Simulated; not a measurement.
# Zr (hcp type): the cost of one run

Program: an electronic-structure code. Level of theory: DFT, PBE, PAW with the program's default frozen-core files, scalar-relativistic. These are calculated values, not measurements.

## (1) The system as given

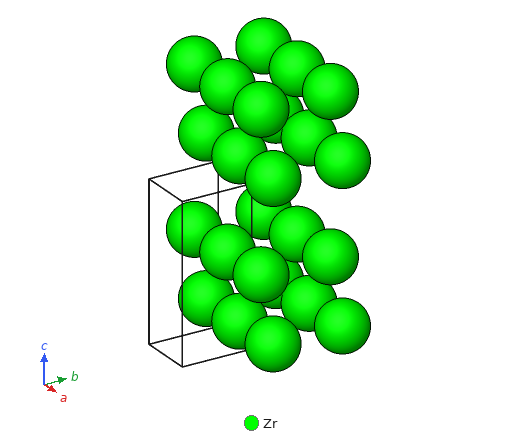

The starting structure, seen slightly off an axis (zirconium green). 3×2×2 cells are drawn.

Coordinates:

```
CELL_PARAMETERS angstrom
3.21918 0.00000 0.00000
-1.60959 2.78789 0.00000
0.00000 0.00000 5.21508
ATOMIC_POSITIONS crystal
Zr 0.33333 0.66667 0.25000
Zr 0.66667 0.33333 0.75000
```

Atoms are numbered in the order of the input: Zr1, Zr2.

## (2) Cell relaxed at zero pressure, PAW

Contents of input.yaml:

```yaml
crystal:
  lattice:
    - [3.2191838095, 0.0, 0.0]
    - [-1.6095919048, 2.7878949585, 0.0]
    - [0.0, 0.0, 5.2150777714]
  atoms:
    - { symbol: Zr, position: [0.3333333333, 0.6666666667, 0.25] }
    - { symbol: Zr, position: [0.6666666667, 0.3333333333, 0.75] }
kpoints:
  mp_grid: { grid: [16, 16, 9] }
scf:
  occupations: { method: fermi_dirac, width: 0.08 }
hamiltonian:
  xc: pbe
  pseudopotentials: { kind: paw }
output:
  forces: true
  stress: true
  write_density: true
  write_potential: true
  elf: true
  volumetric_format: npy
relax:
  f_tol: 0.005
  max_steps: 40
  cell: {}
```

Started as:

```
$ dft run input.yaml --threads 1 --pin off --max-ram 3584MiB --backend cpu --events-out ev --progress --plain --runs-dir out
```

**Question.** How long does this run take on 1 thread of Intel Xeon Platinum 8375C at 2.90GHz (Ice Lake), shared host, and how much memory does it need?

About 21 s, with a peak of 0.45 GiB.
